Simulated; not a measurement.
## Nb2NS2 MXene monolayer: dipole of the cell against applied field, fitted and tested on a withheld row

System: Nb2NS2 MXene monolayer, 2 S, 2 Nb and 1 N in the cell. Cell as run: a = 3.273, b = 3.273, c = 23.496 Å, angles 90.0, 90.0, 120.0°, 5 atoms. From the study “Nb2NS2 MXene monolayer in a perpendicular field”.

Method: plane-wave DFT, PBE-D3(BJ), built-in PAW; response to a field along the normal, atoms held. The program's warnings: xc potential rough in thin density. There is no gap over 0.03 eV, with or without the field. The first relaxation ran with spin and lost its moment, and the later runs have none; other magnetic states were not tried. Spin-orbit coupling is left out.

Computed values, one withheld:

| applied field (V/Å) | dipole of the cell (e·Å) |
| --- | --- |
| -0.3 | -0.1138 |
| -0.1 | ? |
| 0 | 0.0000 |
| 0.1 | 0.0379 |
| 0.5 | 0.1898 |

Choose a law, fit it, and give the withheld dipole of the cell (applied field = -0.1 V/Å).

**Law.** In a weak field the induced dipole is proportional to the field, so the points should lie on a straight line whose intercept is the permanent dipole. In symbols, p = c0 + c1 F, with dipole of the cell in e·Å.

**Fit.** Least squares on 4 rows: the means are 0.075 for F and 0.028475 for the value; the sums about the means are Sxx = 0.3275 and Sxy = 0.124287. So c1 = Sxy/Sxx = 0.379504 and c0 = 0.028475 − c1 × 0.075 = 1.2214e-5.

```csv
applied field (V/Å),computed,fit,computed − fit
-0.3,-0.1138,-0.11384,0.00004
0,0.0000,0.00001,-0.00001
0.1,0.0379,0.03796,-0.00006
0.5,0.1898,0.18976,0.00004
```

The slope, 0.38 e Å²/V, is the response of the cell; times 14.40 eV Å it is a polarisability volume α of 5.46 Å³. Over the cell's area of 9.277 Å², 4πα/A = 7.4 Å, which in a slab model is d (1 − 1/ε).

**Prediction.** At applied field = -0.1 V/Å the law predicts -0.03794 e·Å. The computed value is -0.0379 e·Å, within one unit of its last digit of the prediction. The row lies between fitted rows, so this is an interpolation. The miss is of the size of the rounding of the printed values.

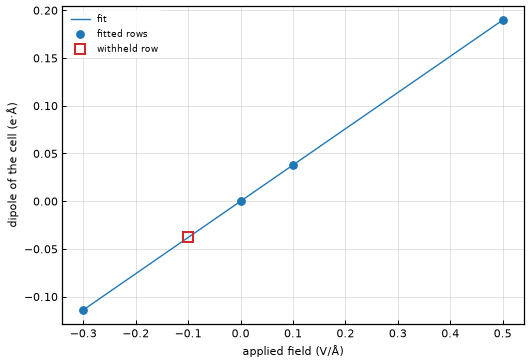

The rows, the fitted law and the withheld row.

Wall times in the study that this comes from, which may hold more runs than are used here (PBE-D3(BJ), Nb2S2N, 5 atoms, k-mesh 18×18×1, cutoff 420 eV), all on 4 threads of Intel Xeon 6975P-C (Granite Rapids), shared host:

| run | runs | wall time |
| --- | --- | --- |
| SCF, bands and DOS | 2 | 11 to 12 s each |
| SCF and bands | 3 | 5.3 to 5.5 s each |

[Logs are printed without paths, hosts, clocks, repeated set-up lines and the standing remarks that a program may print on its own settings, such as how far it seeks lower states.]

[Hosts, paths, dates, database ids (printed as entryN), source tags and the programs' standing remarks are cut or masked in the printed files.]

[Maps of the electrostatic potential energy from the program leave out the sawtooth potential of an applied field or a dipole correction, so their vacuum need not be flat; planar profiles and work functions include it.]
